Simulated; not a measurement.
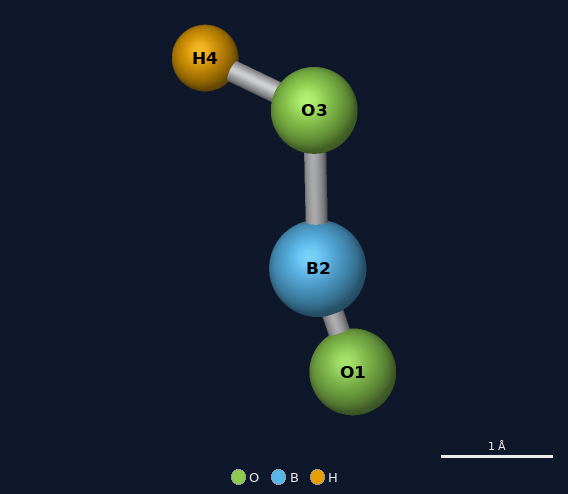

(Drawn from a calculation with the program.)

Geometry: atoms displaced at random (about 0.13 Å) from a stationary point of GFN2-xTB.

Which atoms are bonded, and how long are the bonds?

| bond | length (Å) | order |
| --- | --- | --- |
| O1–B2 | 0.990 | double |
| B2–O3 | 1.462 | single |
| O3–H4 | 1.130 | single |

The CCSD(T)/def2-TZVPP run behind this (4 atoms in its input) took 9 s of wall time on 4 threads (processor not recorded). The program was a development build.
